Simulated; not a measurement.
# How the atoms sit in AlGa₂N₃

AlGa₂N₃ in the tetragonal space group I4̄m2, a = 3.156 Å and c = 13.341 Å. This is the relaxed structure, by PBEsol.

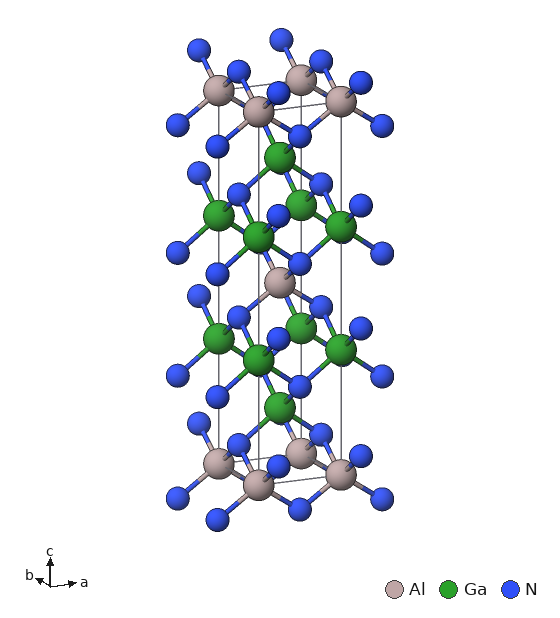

The frame is the conventional cell. Atoms beyond the cell are drawn where they complete the neighbours of those inside.

Each Al has four N neighbours, 1.90 Å away, at the corners of a tetrahedron. Around each Ga lie four N, at the corners of a tetrahedron, 1.94–1.95 Å away. The AlN₄ tetrahedra share corners with one another. The GaN₄ tetrahedra share corners with one another. The bonds link all atoms into one three-dimensional net.

With 2 formula units in a cell of 132.8 Å³ the density is 5.21 g/cm³. This arrangement was built for the calculation; it isn't taken from a measured crystal.

Measured cost: 5 s on 8 threads of Arm Neoverse V2, shared host (cell relaxation, PBEsol, AlGa2N3, 6 atoms, k-mesh 8×8×8, cutoff 420 eV).
